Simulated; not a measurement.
BFH₂···PH₃

Input

```
crystal:
  periodic: [false, false, false]
  atoms:
    - { symbol: B, position_ang: [-0.010524, 0.192563, 0.084612] }
    - { symbol: H, position_ang: [-0.187824, 0.54615, 1.21992] }
    - { symbol: H, position_ang: [1.088411, 0.091427, -0.433468] }
    - { symbol: F, position_ang: [-1.079324, 0.049916, -0.699552] }
    - { symbol: P, position_ang: [0.174377, -2.711919, 1.187706] }
    - { symbol: H, position_ang: [-0.653524, -2.689748, 0.012597] }
    - { symbol: H, position_ang: [1.386507, -2.6052, 0.418797] }
    - { symbol: H, position_ang: [0.0663, -1.29559, 1.386688] }
basis:
  gaussian: { orbitals: def2-SVP }
hamiltonian:
  xc: pbe
  dispersion: d4
relax:
  f_tol: 0.03
  max_steps: 50
output:
  orbitals: {}
```

Command:

```sh
dft run input.yaml --threads 1 --pin off --max-ram 2048MiB --backend cpu --events-out ev --progress --plain --runs-dir out
```

The fields are those of the run's last geometry, not of the input's.

These are results of RKS PBE-D4/def2-SVP, not measurements.

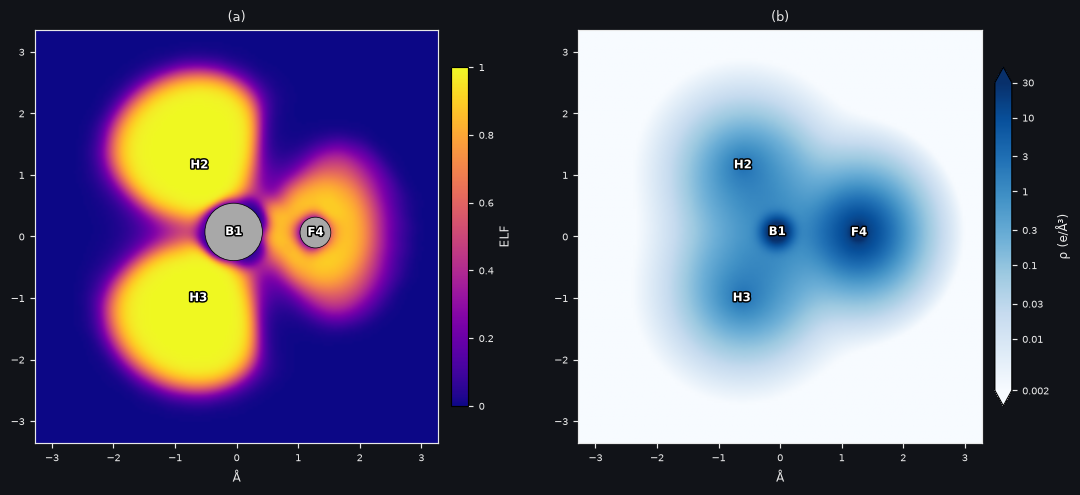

Figure 1. (a) electron localisation function; (b) total electron density on the plane of atoms H2, B1 and H3. Grey discs cover the atomic cores in the ELF map.

> Describe what can be read from this map.

Atoms in the plane: B, H and F.
B–F (1.33 Å): the density is about 2.1 e/Å³ at the midpoint; the ELF peaks at about 0.85 between the atoms: a polar covalent bond.
B–H (1.22 Å): ρ is about 1.2 e/Å³ halfway; the ELF climbs to about 1 towards the hydrogen, as it does in any bond to H: an ordinary covalent bond to hydrogen.
The ELF also peaks beside F4, away from the bonds: lone-pair regions.

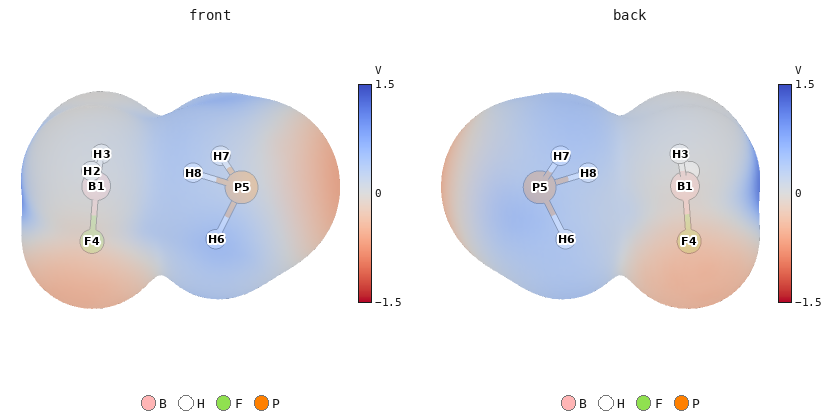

Figure 2. The electrostatic potential painted on the density surface at 0.001 e/bohr³, seen from the front and from behind; the colour scale runs from red (negative) to blue (positive).

> Describe the electrostatic potential map.

The most negative region (about −0.6 V) lies over P5, the most positive (about +1.0 V) over B1.

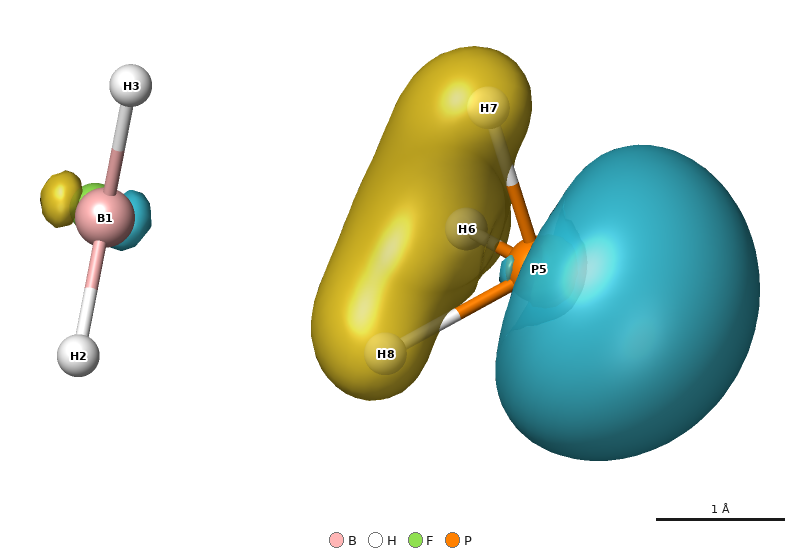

Figure 3. The HOMO at ±0.15 Å⁻³ᐟ² (yellow and cyan are the two phases), seen from one side.

> Where does this orbital lie, and at what energy?

Its weight (Hirshfeld) is mainly on P5 (about 80 %), H7 (about 5 %) and H6 (about 5 %); largely a lone pair of P5. Its energy is −6.88 eV.

Time and hardware: the PBE-D4/def2-SVP relaxation behind this (8 atoms in its input) took 12 s (wall time) on one thread of Intel Xeon 6975P-C (Granite Rapids), with a peak memory of 0.15 GiB. The host was shared, so the time is rough. The program was a development build.
